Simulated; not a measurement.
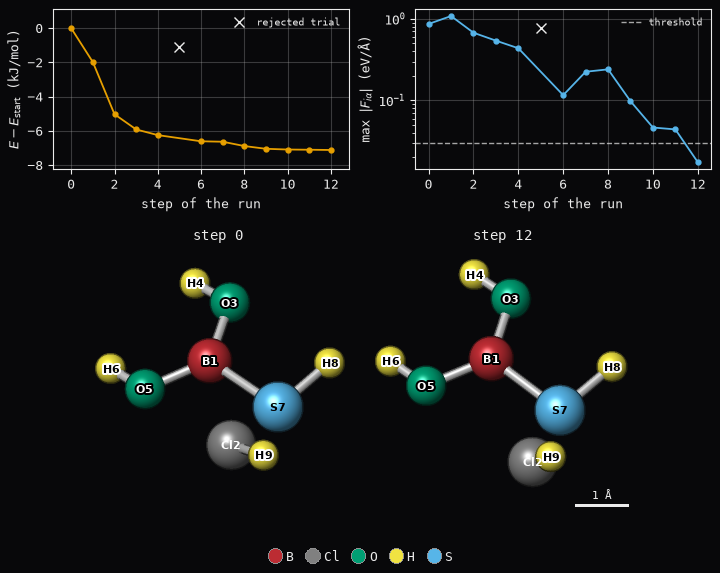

First and last geometry of a relaxation of BH4SO2Cl, with the history of the run. Style: ball-and-stick. Shown from a free direction.

The run was meant to prepare an end point of a later path (reaction) calculation, from a guessed geometry; whether the relaxed structure still is that end point isn't judged here.

The calculation used RKS r2SCAN-D4/def2-SVP. Settings: no spin polarisation; force threshold 0.03 eV/Å; at most 50 steps.

### What do the curves and the structures tell?

It converged. The atom that moves furthest after the best rigid fit is Cl2 (0.47 Å). Largest moves by element: Cl 0.47 Å, H 0.26 Å, S 0.19 Å, O 0.11 Å, B 0.06 Å. Some distances before and after: B1–S7 1.873 → 1.844 Å, Cl2–H9 1.337 → 1.310 Å. The energy falls by 7.11 kJ/mol in 11 accepted moves (12 points after the start). The largest force component goes from 0.87 to 0.018 eV/Å. The line search rejected the trial step at point 5 of the run, counted from 0. Cost: 21 s on 4 threads of Arm Neoverse V2, with other jobs on the host, peak memory 0.17 GiB.

| step | E − E(0), kJ/mol | largest force component, eV/Å | note |
| --- | --- | --- | --- |
| 0 | 0.00 | 0.8659 |  |
| 1 | -1.98 | 1.0818 |  |
| 2 | -5.02 | 0.6760 |  |
| 3 | -5.91 | 0.5405 |  |
| 4 | -6.24 | 0.4362 |  |
| 5 | -1.10 | 0.7617 | rejected |
| 6 | -6.60 | 0.1160 |  |
| 7 | -6.63 | 0.2248 |  |
| 8 | -6.88 | 0.2405 |  |
| 9 | -7.04 | 0.0979 |  |
| 10 | -7.08 | 0.0466 |  |
| 11 | -7.10 | 0.0442 |  |
| 12 | -7.11 | 0.0175 |  |

Limits of the set-up: the start holds two separate molecules, 2.5 Å apart at their closest, whose relative position is a soft coordinate.
